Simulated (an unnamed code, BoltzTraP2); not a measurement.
# Carriers in Cu3SeI (invented, antiperovskite type)

Wanted: the gap, valleys, effective masses and constant-relaxation-time transport of Cu3SeI (invented, antiperovskite type).

Method: DFT PBEsol, scalar-relativistic, plane waves, PAW, in the unnamed code.

## 1. The structure

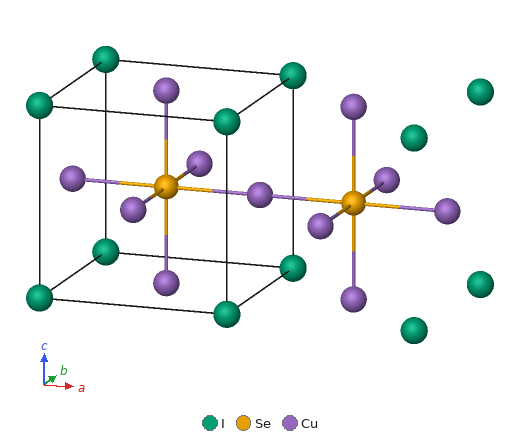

The starting structure, seen slightly off an axis (iodine teal, selenium orange, copper purple). 2×1×1 cells are drawn. Some periodic images of atoms are drawn too.

Structure file:

```cif
data_structure
_symmetry_space_group_name_H-M 'Pm-3m'
_symmetry_Int_Tables_number 221
_cell_length_a 5.5000
_cell_length_b 5.5000
_cell_length_c 5.5000
_cell_angle_alpha 90.000
_cell_angle_beta 90.000
_cell_angle_gamma 90.000
_cell_volume 166.38
loop_
_atom_site_label
_atom_site_type_symbol
_atom_site_symmetry_multiplicity
_atom_site_Wyckoff_symbol
_atom_site_fract_x
_atom_site_fract_y
_atom_site_fract_z
_atom_site_occupancy
I1 I 1 a 0.00000 0.00000 0.00000 1
Se1 Se 1 b 0.50000 0.50000 0.50000 1
Cu1 Cu 3 c 0.50000 0.50000 0.00000 1
```

## 2. A first look on a coarse mesh

A coarse mesh with broad smearing shows cheaply whether there is a gap and how far the cell is from rest. The later settings follow from it.

Contents of input.yaml:

```yaml
crystal:
  lattice:
    - [5.5, 0.0, 0.0]
    - [0.0, 5.5, 0.0]
    - [0.0, 0.0, 5.5]
  atoms:
    - { symbol: I, position: [0.0, 0.0, 0.0] }
    - { symbol: Se, position: [0.5, 0.5, 0.5] }
    - { symbol: Cu, position: [0.5, 0.5, 0.0] }
    - { symbol: Cu, position: [0.5, 0.0, 0.5] }
    - { symbol: Cu, position: [0.0, 0.5, 0.5] }
kpoints:
  mp_grid: { grid: [4, 4, 4] }
hamiltonian:
  xc: pbesol
scf:
  occupations: { method: gaussian, width: 0.1 }
output:
  forces: true
  stress: true
  eigenvalues: true
```

Run with:

```bash
> dft run input.yaml --threads 4 --pin off --max-ram 9216MiB --backend cpu --events-out ev --progress --plain --runs-dir out
```

Numbers of over 12 decimals in the logs are rounded to 6 here.

Log:

```text
Engine: dft, x86_64-unknown-linux-gnu
Pseudopotentials: kind: paw
Pseudopotential: I, paw, valence charge 17, recommended cutoff 420 eV (normal), I.paw
Pseudopotential: Se, paw, valence charge 16, recommended cutoff 420 eV (normal), Se.paw
Pseudopotential: Cu, paw, valence charge 19, recommended cutoff 420 eV (normal), Cu.paw
Functional definition: PBEsol
  exchange = pbesol_x
  correlation = pbesol_c
Crystal: 5 atoms, lattice volume = 166.375 Å³
Basis set: ecut = 420 eV, 3239 PW (Γ), exchange–correlation on 80×80×80 points (8 copies of the dense FFT grid, shifted against one another)
Bands: 54, of which v1, the nominal top of the filled ones, is band 45 counted from 1 (44 counted from 0)
Symmetry: 48 space group operations
Space group: Pm-3m (ITA 221), of the structure as read, at distance tolerance 5.5e-5 Å
k-points: 10 of 64
Non-local potential: I, projectors of the file, l = 0: 2, l = 1: 2, l = 2: 2, l = 3: 2
Non-local potential: Se, projectors of the file, l = 0: 2, l = 1: 2, l = 2: 3, l = 3: 1
Non-local potential: Cu, projectors of the file, l = 0: 3, l = 1: 2, l = 2: 3, l = 3: 1
PAW form: soft (Blöchl's): semilocal exchange-correlation on the pseudo side does not see the compensation charge
PAW frozen core: I, regenerated for the run's functional, and the local potential with it (the file was generated under x = pbe(κ = 0.804, μ = 0.219515), c = pbe(β = 0.066725))
PAW frozen core: Se, regenerated for the run's functional, and the local potential with it (the file was generated under x = pbe(κ = 0.804, μ = 0.219515), c = pbe(β = 0.066725))
PAW frozen core: Cu, regenerated for the run's functional, and the local potential with it (the file was generated under x = pbe(κ = 0.804, μ = 0.219515), c = pbe(β = 0.066725))
PAW one-centre angular grid: I, 590 points (default); XC on 64 Gauss nodes
PAW one-centre angular grid: Se, 590 points (default); XC on 64 Gauss nodes
PAW one-centre angular grid: Cu, 590 points (default); XC on 64 Gauss nodes
Initial density: superposition of atomic densities (neutral atoms: chi_scale 0, normalization atom), corrected by the library's trained network
Initial wavefunctions: pseudopotential atomic-orbital guess
Functional: x = pbesol(κ = 0.804, μ = 0.123457), c = pbesol(β = 0.046)
SCF iter   1: F=—  HF=-32618.273466 eV  |F-HF|=—  |Δ(HF+E_count)|=         —  Δρ=4.73e-3  dr2=3.56e-2  ethr=1.77e-3  ⟨swp⟩=7.6  Hψ=2114  notcnv=0  defer=4
preconditioner: auto → Resta (q_TF=auto, 2.463 Å⁻¹)  ε∞=10.2  [insulator: Δε(μ)=0.478 eV  Ē_g=6.437 eV  σ=0.100 eV  W_gap=0.85  n_scr=32 (ndim 8)  ℏωp=19.5 eV  f_vac=0.157  D(μ)=0.75/eV (n_scr^D=0)  ε∞_Penn≈10.2]
SCF iter   2: F=—  HF=-32618.266636 eV  |F-HF|=—  |Δ(HF+E_count)|=   6.83e-3  Δρ=3.08e-3  dr2=1.75e-2  ethr=3.96e-5  ⟨swp⟩=3.2  Hψ=1079  notcnv=0  defer=7
SCF iter   3: F=—  HF=-32618.263518 eV  |F-HF|=—  |Δ(HF+E_count)|=   3.12e-3  Δρ=1.70e-3  dr2=4.56e-3  ethr=1.94e-5  ⟨swp⟩=2.0  Hψ=680  notcnv=0  defer=3
automatic band count: iteration 3 solves 53 bands in place of 54: the levels show a gap, and the empty bands left out lie too high to hold charge; the band table lists the bands solved (type scf.n_extra_bands for more)
SCF iter   4: F=—  HF=-32618.262667 eV  |F-HF|=—  |Δ(HF+E_count)|=   8.52e-4  Δρ=6.69e-4  dr2=1.04e-3  ethr=5.06e-6  ⟨swp⟩=2.4  Hψ=840  notcnv=0  defer=3
SCF iter   5: F=—  HF=-32618.262533 eV  |F-HF|=—  |Δ(HF+E_count)|=   1.33e-4  Δρ=2.29e-4  dr2=1.07e-4  ethr=1.16e-6  ⟨swp⟩=2.0  Hψ=708  notcnv=0  defer=3
SCF iter   6: F=—  HF=-32618.262590 eV  |F-HF|=—  |Δ(HF+E_count)|=   5.67e-5  Δρ=5.22e-5  dr2=9.19e-6  ethr=1.18e-7  ⟨swp⟩=2.0  Hψ=743  notcnv=0  defer=3
SCF iter   7: F=—  HF=-32618.262619 eV  |F-HF|=—  |Δ(HF+E_count)|=   2.87e-5  Δρ=2.74e-5  dr2=1.12e-6  ethr=1.02e-8  ⟨swp⟩=2.0  Hψ=842  notcnv=0  defer=3
SCF iter   8: F=-32618.262620 eV  HF=-32618.262620 eV  |F-HF|=2.89e-8  |Δ(HF+E_count)|=   8.66e-7  Δρ=4.58e-6  dr2=7.09e-8  ethr=1.11e-10  ⟨swp⟩=8.0  Hψ=2519  notcnv=0
SCF 1 converged in 8 iterations: F = -32618.262620 eV  dr2 = 7.09e-8
  greatest PAW one-centre occupation: 1.000 electrons in one spin orbital (limit 2), on the Cu atom at site 4 (counted from 0), in its partial waves of l = 0
SCF converged after 8 iterations
Free energy (F): -32618.262620 eV
Harris-Foulkes:  -32618.262620 eV  (|F-HF|=2.89e-8)
Internal energy: -32618.258845 eV  (E = F + TS)
E sigma→0 (E₀):  -32618.260732 eV
Entropy (-TS):   -0.003775 eV (-0.755 meV/atom)
Fermi energy:    3.929727 eV
--- Per-component energies (eV) ---
  E_band       = -2544.298168
  E_kinetic    = 1196.682362
  E_local      = -22663.333794  (includes V_loc(G=0)·N_el)
  E_nonlocal   = 560.082079
  E_hartree    = 10283.252281
  E_xc         = -477.324193
  E_vxc        = -545.677308  (∫ρ·V_xc dr)
  E_paw        = -11543.291557  (= ΣΔE_a)
  E_vpaw       = -1658.569421  (= ΣTr[D̂ρ^β])
  E_aug_tail   = 0.000239  (compensation charges beyond the density's cutoff)
  E_ewald      = -9976.365462
  E_core_change = 2.039199  (= ΣΔE_core)
  E_smearing   = -0.003775  (= −TS)
  E_closure    = 0.000000  (closes the sum)
  Σ components = -32618.262620   (vs F -32618.262620, Δ=0.00e0)
--- Forces (eV/Å), atoms counted from 1 ---
  atom   1  I     -0.00000000     0.00000000    -0.00000000
  atom   2  Se     0.00000000    -0.00000000     0.00000000
  atom   3  Cu     0.00000000    -0.00000000    -0.00000000
  atom   4  Cu     0.00000000    -0.00000000    -0.00000000
  atom   5  Cu     0.00000000     0.00000000     0.00000000
  max |Σ_I F_I| component: 3.54e-28 eV/Å
--- Stress (GPa, compression-positive) ---
       -9.566495      -0.000000       0.000000
       -0.000000      -9.566495       0.000000
        0.000000       0.000000      -9.566495
  P = ⅓ Tr σ = -9.5665 GPa (-95.665 kbar)
--- Band table (eV; the first three rows and the last of 10) ---
  k-point 0: bands = [... 41 lower, 3.1756, 3.1756, 3.1756, 3.2152, 3.7514, 4.9882, 4.9882, 10.3960, ... 4 higher]
  k-point 1: bands = [... 41 lower, 3.2054, 3.2313, 3.2908, 3.2908, 4.7475, 5.0836, 5.9048, 9.0133, ... 4 higher]
  k-point 2: bands = [... 41 lower, 3.2580, 3.2580, 3.3979, 3.3979, 5.2024, 5.4498, 7.2211, 8.2932, ... 4 higher]
  k-point 9: bands = [... 41 lower, 3.1870, 3.5222, 3.5222, 3.5222, 7.6805, 7.6805, 7.6805, 8.0613, ... 4 higher]
```

It took 1.1 s on 4 threads of Intel Xeon Platinum 8488C (Sapphire Rapids), shared host; peak memory 0.59 GiB; 3.9 s of CPU time.

The column dr2 measures how far the density is from self-consistency, as an energy; F and HF (Harris–Foulkes) agree once it is small.

This step gave:

```yaml
free_energy: -32618.2626 eV
energy_at_zero_smearing: -32618.2607 eV
smearing_term_ts: 0.003775 eV
pressure: -9.566 GPa
energy_per_atom: -6523.6521 eV
volume_per_atom: 33.28 Å³
gap_on_the_ground_state_mesh: 0 eV
```

The cell starts stretched (-9.6 GPa), and the mesh shows no gap.

## 3. Rough relaxation

The start is far from rest, so a rough relaxation on the coarse mesh comes first.

Changes to input.yaml since step 2:

```diff
@@ -21 +21,6 @@
   eigenvalues: true
+relax:
+  adjacent_minimum: "off"
+  f_tol: 0.05
+  max_steps: 80
+  cell: { stress_tol: 0.5 }
```

Log:

```text
[...]
Crystal: 5 atoms, lattice volume = 166.375 Å³
Basis set: ecut = 420 eV, 3239 PW (Γ), exchange–correlation on 80×80×80 points (8 copies of the dense FFT grid, shifted against one another)
Bands: 54, of which v1, the nominal top of the filled ones, is band 45 counted from 1 (44 counted from 0)
Symmetry: 48 space group operations
[...]
k-points: 10 of 64
[...]
SCF iter   1: F=—  HF=-32618.273466 eV  |F-HF|=—  |Δ(HF+E_count)|=         —  Δρ=4.73e-3  dr2=3.56e-2  ethr=1.77e-3  ⟨swp⟩=7.6  Hψ=2114  notcnv=0  defer=4
[...]
SCF iter   8: F=-32618.262620 eV  HF=-32618.262620 eV  |F-HF|=2.86e-8  |Δ(HF+E_count)|=   8.63e-7  Δρ=4.54e-6  dr2=7.03e-8  ethr=1.11e-10  ⟨swp⟩=9.1  Hψ=2612  notcnv=0
SCF 1 converged in 8 iterations: F = -32618.262620 eV  dr2 = 7.03e-8
[...]
relax step   1: F+E_penalty+E_count = -32618.26261965 eV  Δ(F+E_penalty+E_count) = +0.000e0 eV  max|allowed force component| = 9.043e-29 eV/Å  Δτ_max = 0.0000 Å  P = -9.566 GPa  Ω = 166.375 Å³  (8 SCF iters, dr2 threshold 1.00e-7 eV, accepted)
Crystal: 5 atoms, lattice volume = 143.210 Å³
Basis set: ecut = 420 eV, 2801 PW (Γ), exchange–correlation on 80×80×80 points (8 copies of the dense FFT grid, shifted against one another)
[...]
iter 1 solved again at ethr=1.02e-4 eV; its pass at ethr=3.10e-3 eV (dr2=9.22e-2 eV) is discarded
[...]
SCF iter   8: F=-32619.685203 eV  HF=-32619.685203 eV  |F-HF|=1.83e-7  |Δ(HF+E_count)|=   7.19e-7  Δρ=1.59e-5  dr2=2.84e-7  ethr=5.56e-10  ⟨swp⟩=8.8  Hψ=2474  notcnv=0
SCF 2 converged in 8 iterations: F = -32619.685203 eV  dr2 = 2.84e-7
relax step   2: F+E_penalty+E_count = -32619.68520287 eV  Δ(F+E_penalty+E_count) = -1.423e0 eV  max|allowed force component| = 2.873e-28 eV/Å  Δτ_max = 0.0000 Å  P = -9.837 GPa  Ω = 143.210 Å³  energy of the carried Pulay correction = +5.843e-3 eV  (8 SCF iters, dr2 threshold 5.00e-7 eV, accepted)
Crystal: 5 atoms, lattice volume = 122.301 Å³
Basis set: ecut = 420 eV, 2373 PW (Γ), exchange–correlation on 80×80×80 points (8 copies of the dense FFT grid, shifted against one another)
[...]
SCF iter   8: F=-32620.900117 eV  HF=-32620.900117 eV  |F-HF|=1.23e-7  |Δ(HF+E_count)|=   9.90e-7  Δρ=2.16e-5  dr2=4.02e-7  ethr=5.56e-10  ⟨swp⟩=8.7  Hψ=2322  notcnv=0
SCF 3 converged in 8 iterations: F = -32620.900117 eV  dr2 = 4.02e-7
relax step   3: F+E_penalty+E_count = -32620.90011733 eV  Δ(F+E_penalty+E_count) = -1.215e0 eV  max|allowed force component| = 1.565e-29 eV/Å  Δτ_max = 0.0000 Å  P = -8.180 GPa  Ω = 122.301 Å³  energy of the carried Pulay correction = +1.193e-2 eV  (8 SCF iters, dr2 threshold 5.00e-7 eV, accepted)
[...]
relax step   4: F+E_penalty+E_count = -32621.57508546 eV  Δ(F+E_penalty+E_count) = -6.750e-1 eV  max|allowed force component| = 1.545e-29 eV/Å  Δτ_max = 0.0000 Å  P = -2.070 GPa  Ω = 103.533 Å³  energy of the carried Pulay correction = +1.819e-2 eV  (8 SCF iters, dr2 threshold 5.00e-7 eV, accepted)
[...]
relax step   5: F+E_penalty+E_count = -32621.59340496 eV  Δ(F+E_penalty+E_count) = -1.832e-2 eV  max|allowed force component| = 3.116e-29 eV/Å  Δτ_max = 0.0000 Å  P = +1.202 GPa  Ω = 98.427 Å³  energy of the carried Pulay correction = +2.004e-2 eV  (8 SCF iters, dr2 threshold 5.00e-7 eV, accepted)
[...]
relax step   6: F+E_penalty+E_count = -32621.59904213 eV  Δ(F+E_penalty+E_count) = -5.637e-3 eV  max|allowed force component| = 7.928e-29 eV/Å  Δτ_max = 0.0000 Å  P = -0.018 GPa  Ω = 100.156 Å³  energy of the carried Pulay correction = +1.941e-2 eV  (6 SCF iters, dr2 threshold 5.00e-7 eV, accepted)
Basis set: ecut = 420 eV, 1935 PW (Γ), exchange–correlation on 64×64×64 points (8 copies of the dense FFT grid, shifted against one another)
[...]
SCF iter   7: F=-32621.587693 eV  HF=-32621.587693 eV  |F-HF|=7.28e-12  |Δ(HF+E_count)|=   1.69e-8  Δρ=9.11e-7  dr2=8.35e-10  ethr=5.56e-12  ⟨swp⟩=6.3  Hψ=2203  notcnv=0
SCF 7 converged in 7 iterations: F = -32621.587693 eV  dr2 = 8.35e-10
[...]
relax step   7: F+E_penalty+E_count = -32621.58769349 eV  Δ(F+E_penalty+E_count) = +1.135e-2 eV  max|allowed force component| = 5.505e-29 eV/Å  Δτ_max = 0.0000 Å  P = -0.072 GPa  Ω = 100.156 Å³  stress off target by 7.20e-2 GPa  SCF on the basis re-selected at this cell (its energy is not comparable with the rows above)  (7 SCF iters)
basis re-selected at this cell: Δ(F+E_penalty+E_count) = +1.135e-2 eV, ΔP = -0.053 GPa vs the last step (what re-selecting the basis moved, of the pressure what is left beyond the Pulay correction that the steps carried, after the strain that the cell walked since its last selection, with what the two solves' SCF thresholds leave and, on support functions, any second-order correction that the steps lacked; it is no measure of the basis error at this ecutwfc). The dense FFT grid was sized anew with the basis: this SCF ran on 32×32×32 points, the steps before it on 40×40×40, so part of this shift can come from that change (see relax.cell in the input reference). [rest of the remark cut]
SCF converged after 7 iterations
Free energy (F): -32621.587693 eV
[...]
Internal energy: -32621.587592 eV  (E = F + TS)
E sigma→0 (E₀):  -32621.587643 eV
Entropy (-TS):   -0.000102 eV (-0.020 meV/atom)
Fermi energy:    10.832410 eV
[...]
--- Stress (GPa, compression-positive) ---
       -0.071959      -0.000000       0.000000
       -0.000000      -0.071959      -0.000000
        0.000000      -0.000000      -0.071959
  P = ⅓ Tr σ = -0.0720 GPa (-0.720 kbar)
--- Band table (eV; the first three rows and the last of 10) ---
  k-point 0: bands = [... 41 lower, 8.9296, 8.9296, 8.9296, 9.0621, 11.5947, 11.5947, 11.6066, 17.4814, ... 5 higher]
  k-point 1: bands = [... 41 lower, 9.0103, 9.3464, 9.3464, 9.3806, 11.7960, 12.7553, 13.2691, 15.3858, ... 5 higher]
  k-point 2: bands = [... 41 lower, 9.1664, 9.4707, 9.5572, 9.5572, 12.1479, 14.0738, 14.1145, 15.5959, ... 5 higher]
  k-point 9: bands = [... 41 lower, 8.9760, 9.6542, 9.6542, 9.6542, 15.5785, 15.5785, 15.5785, 16.4247, ... 5 higher]
--- Relaxed structure (6 steps of the walk, 6 accepted, 1 SCFs on fresh bases) ---
  F+E_penalty+E_count = -32621.58769349 eV   max|allowed force component| = 5.505e-29 eV/Å   (the final SCF, on the basis selected at the relaxed cell)
  cell:  # Å, volume = 100.1561 Å³
    - [4.644003, 0, 0]
    - [0, 4.644003, 0.0]
    - [0, 0.0, 4.644003]
  atoms:
    - { symbol: I, position: [0, 0, 0] }
    - { symbol: Se, position: [0.5, 0.5, 0.500000] }
    - { symbol: Cu, position: [0.5, 0.5, 0] }
    - { symbol: Cu, position: [0.5, 0, 0.500000] }
    - { symbol: Cu, position: [0, 0.5, 0.500000] }
```

The job ended after 9.1 s (4 threads; peak memory 0.62 GiB).

Relaxation path:

```
step  energy less that of the first step (eV)  largest force component (eV/Å)  pressure (GPa)  volume (Å³)
   1                                   0.0000                          0.0000           -9.57       166.38
   2                                  -1.4226                          0.0000           -9.84       143.21
   3                                  -2.6375                          0.0000           -8.18       122.30
   4                                  -3.3125                          0.0000           -2.07       103.53
   5                                  -3.3308                          0.0000            1.20        98.43
   6                                  -3.3364                          0.0000           -0.02       100.16
  7*                                  -3.3251                          0.0000           -0.07       100.16
```

Relaxation steps marked * repeat the geometry before them on a plane-wave basis chosen anew for their cell, so energy and pressure can jump there.

The run keeps the 48 symmetry operations that it works with, so distortions that break them were not tested.

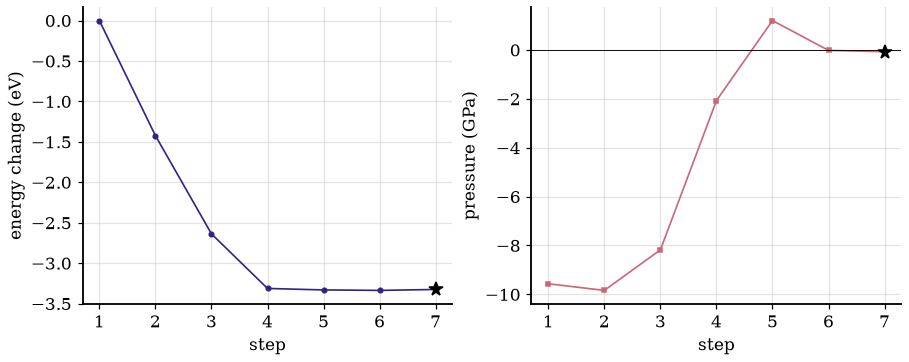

Energy and pressure along the relaxation. Stars mark steps on a basis chosen anew.

```
     cell as run  before  after   change
           a (Å)   5.500  4.644  -15.6 %
           b (Å)   5.500  4.644  -15.6 %
           c (Å)   5.500  4.644  -15.6 %
volume (Å³/atom)   33.28  20.03  -39.8 %
```

Final coordinates:

```cif
data_structure
_symmetry_space_group_name_H-M 'P 1'
_symmetry_Int_Tables_number 1
_cell_length_a 4.6440
_cell_length_b 4.6440
_cell_length_c 4.6440
_cell_angle_alpha 90.000
_cell_angle_beta 90.000
_cell_angle_gamma 90.000
_cell_volume 100.16
loop_
_atom_site_label
_atom_site_type_symbol
_atom_site_fract_x
_atom_site_fract_y
_atom_site_fract_z
_atom_site_occupancy
I1 I 0.00000 0.00000 0.00000 1
Se2 Se 0.50000 0.50000 0.50000 1
Cu3 Cu 0.50000 0.50000 0.00000 1
Cu4 Cu 0.50000 0.00000 0.50000 1
Cu5 Cu 0.00000 0.50000 0.50000 1
```

Numbers from this step:

```yaml
free_energy: -32621.5877 eV
energy_at_zero_smearing: -32621.5876 eV
pressure: -0.07196 GPa
energy_per_atom: -6524.3175 eV
volume_per_atom: 20.03 Å³
vbm_k: 0, -0.5, -0.5
cbm_k: 0, -0.5, -0.5
gap_on_the_ground_state_mesh: 0.4145 eV
direct_gap_on_the_ground_state_mesh: 0.4145 eV
```

The relaxation ends with a pressure of -0.07 GPa.

(Part 1 of 4 ends here.)

[Launcher and loader lines and one remark on files are left out of these logs.]

[Logs are printed without paths, hosts, clocks, repeated set-up lines and the standing remarks that a program may print on its own settings, such as how far it seeks lower states.]

[Hosts, paths, dates, database ids (printed as entryN), source tags and the programs' standing remarks are cut or masked in the printed files.]
